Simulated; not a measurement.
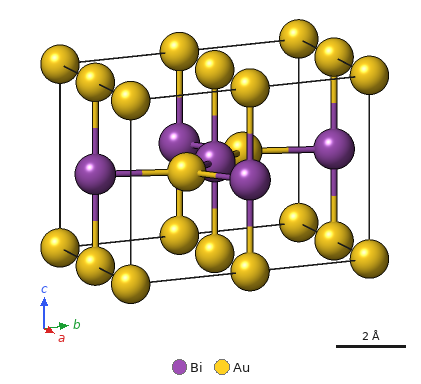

Shown here is a ball-and-stick view of the crystal, taken slightly off an axis. The edges of the conventional unit cell are marked. Cell: a = 9.43 Å, b = 9.43 Å, c = 5.38 Å, α = 90.00°, β = 90.00°, γ = 120.00°.

Starting structure: a random cell made by a generator, so it need not be a real form of the compound. Earlier steps of the study, as a rule a relaxation of our own, may have changed the cell and positions, so they can lie some per cent off the listed ones. A calculation with the program used it as input.

Summary of the structure:

Answer. The solid is BiAu2. Space group P6/mmm (No. 191), lattice primitive hexagonal. The cell comprises 3 formula units: 3 Bi, 6 Au. Bi is linked to four Au in a square planar arrangement at about 2.7 Å. Au takes three kinds of site: 3f with two Bi in a linear arrangement at about 2.7 Å; 2d with three Bi in a trigonal planar arrangement at about 2.7 Å; 1a with no bonds drawn. The bonds build a three-dimensional framework; some Au atoms get no bond from the drawing's distance rule.

Setup: DFT PBE, scalar-relativistic, plane waves, PAW; 420 eV cutoff, k-point mesh 6×6×8, Gaussian smearing of 0.1 eV, no spin polarisation.

Does it come out as a metal, or with a gap?

Answer. A metal: bands cross the Fermi level.

What does a Bader analysis give?

Answer. Bi +0.58 e; Au -0.39 to -0.24 e.

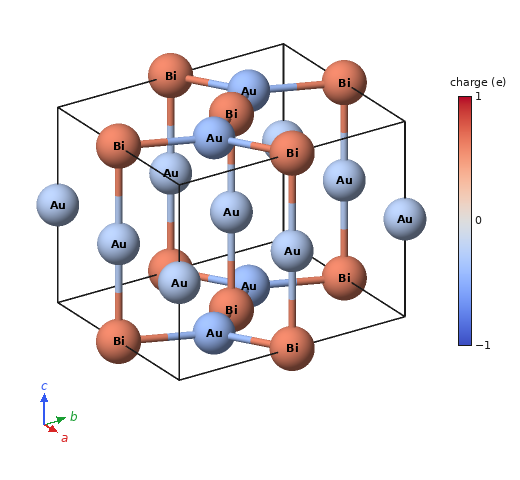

The atoms coloured by those charges. The run's cell of 9 atoms is drawn, so axes and origin can differ from the first picture.

Is this an equilibrium geometry for the method given?

Answer. Yes. All forces vanish to within 0.01 eV/Å. The pressure is 0.0 GPa, close to zero.

Timing: the PBE single point behind this (9 atoms in its input) needed 6.3 min (wall time) on one thread of AMD EPYC 7B13 (Zen 3), with a peak memory of 1.9 GiB. Command: `dft run input.yaml --threads 1 --pin off --max-ram 2560MiB --backend cpu --events-out ev --progress --plain --runs-dir out`. The host was shared with other jobs. The program was a development build.
